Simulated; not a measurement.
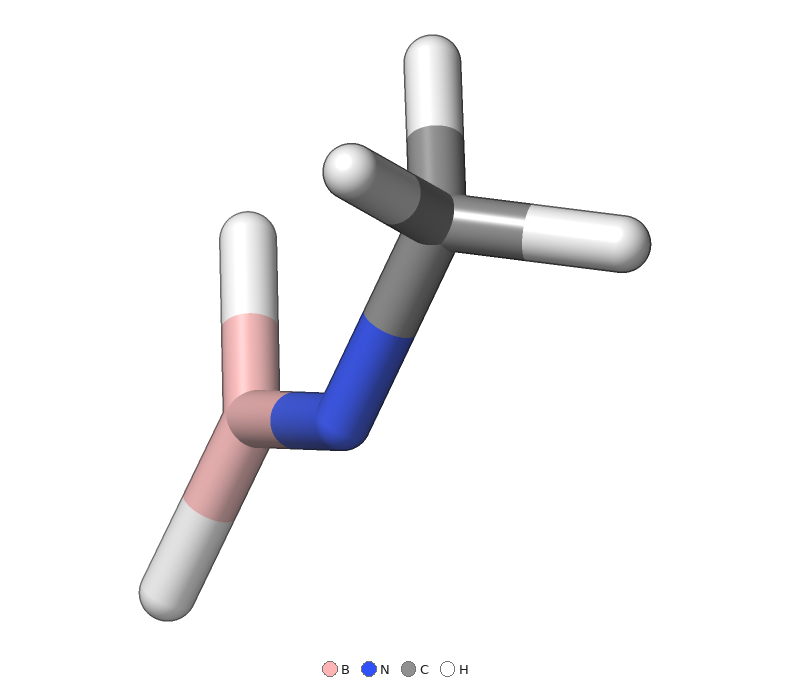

(Drawn from a calculation with the program.)

Rendered structure (stick style). Every bond is drawn as one stick, whatever its order.

State: charge −1, singlet.

Question: Which formula does it have?

Answer: CH₅BN⁻, 8 atoms: 1 carbon, 5 hydrogen, 1 boron and 1 nitrogen.

Question: How many bonds of each kind are drawn?

Answer: 3 C–H, 2 B–H, 1 B–N, 1 C–N. Sticks follow a distance rule.

Question: What is the point group of this geometry?

Answer: Cs.

Question: How many sets of symmetry-equivalent atoms are there?

Answer: 7: 1 B, 1 N, 1 C, 1 H, 1 H, 2 H, 1 H.

The run behind this (8 atoms in its input) took 13 s on 2 threads of Arm Neoverse V2. The host was shared with other jobs. The program was a development build.
